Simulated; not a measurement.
**SiPdPt3: from a guess to a relaxed structure**

Aim: relax a trial structure of SiPdPt3 and see where it ends.

Program: an electronic-structure code. Level of theory: DFT PBE, scalar-relativistic, plane waves, PAW. These are calculated values, not measurements.

## 1. Starting point

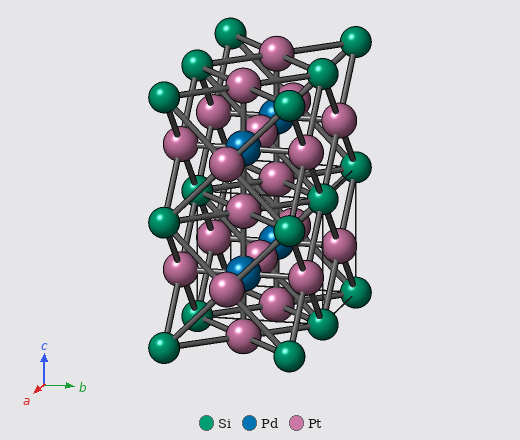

The starting structure, seen slightly off an axis (silicon teal, palladium blue, platinum pink). 2×1×2 cells are drawn. Atoms on the faces are drawn again on the opposite ones.

Coordinates:

```cif
data_structure
_symmetry_space_group_name_H-M 'P 1'
_symmetry_Int_Tables_number 1
_cell_length_a 4.1299
_cell_length_b 4.1299
_cell_length_c 4.1299
_cell_angle_alpha 90.000
_cell_angle_beta 90.000
_cell_angle_gamma 90.000
_cell_volume 70.44
loop_
_atom_site_label
_atom_site_type_symbol
_atom_site_fract_x
_atom_site_fract_y
_atom_site_fract_z
_atom_site_occupancy
Si1 Si 0.00000 0.00000 0.00000 1
Pd1 Pd 0.50000 0.50000 0.50000 1
Pt1 Pt 0.00000 0.50000 0.50000 1
Pt2 Pt 0.50000 0.00000 0.50000 1
Pt3 Pt 0.50000 0.50000 0.00000 1
```

A structure generator made this guess: species swapped into a database cell of SmBPd3 (Pm-3m, No. 221), with Si on the Sm sites, Pd on the B sites and Pt on the Pd sites. Its size is a rough estimate.

## 2. A first look at the guess

input.yaml

```yaml
crystal:
  lattice:
    - [4.12986884, 0.0, 0.0]
    - [0.0, 4.12986884, 0.0]
    - [0.0, 0.0, 4.12986884]
  atoms:
    - { symbol: Si, position: [0.0, 0.0, 0.0] }
    - { symbol: Pd, position: [0.5, 0.5, 0.5] }
    - { symbol: Pt, position: [0.0, 0.5, 0.5] }
    - { symbol: Pt, position: [0.5, 0.0, 0.5] }
    - { symbol: Pt, position: [0.5, 0.5, 0.0] }
basis:
  ecutwfc: 420
kpoints:
  mp_grid: { grid: [4, 4, 4] }
hamiltonian:
  xc: pbe
scf:
  occupations: { method: gaussian, width: 0.1 }
  lower_state_search: "off"
output:
  forces: true
  stress: true
  eigenvalues: true
```

The run is started by

```console
$ dft run input.yaml --threads 1 --pin off --max-ram 2560MiB --backend cpu --events-out ev --progress --plain --runs-dir out
```

Output (excerpt; [...] marks lines left out):

```text
[...]
SCF converged after 7 iterations
Free energy (F): -45158.572281 eV
[...]
E sigma→0 (E₀):  -45158.557692 eV
Entropy (-TS):   -0.029178 eV (-5.836 meV/atom)
Fermi energy:    22.418045 eV
[...]
--- Forces (eV/Å), atoms counted from 1 ---
  atom   1  Si    -0.00000000    -0.00000000     0.00000000
  atom   2  Pd     0.00000000    -0.00000000    -0.00000000
  atom   3  Pt     0.00000000    -0.00000000    -0.00000000
  atom   4  Pt    -0.00000000    -0.00000000     0.00000000
  atom   5  Pt     0.00000000    -0.00000000     0.00000000
[...]
--- Stress (GPa, compression-positive) ---
      142.462833      -0.000000       0.000000
        0.000000     142.462833      -0.000000
        0.000000      -0.000000     142.462833
  P = ⅓ Tr σ = 142.4628 GPa (1424.628 kbar)
--- Band table (eV; the first three rows and the last of 10) ---
[...]
```

Wall time 1.2 s (1 thread of Intel Xeon 6975P-C (Granite Rapids), shared host); peak memory 0.4 GiB.

Read-out: pressure 142.5 GPa, largest force 0.00 eV/Å, gap on this mesh none (metal). A cheap, loose relaxation comes first.

[end of part 1 of 3]
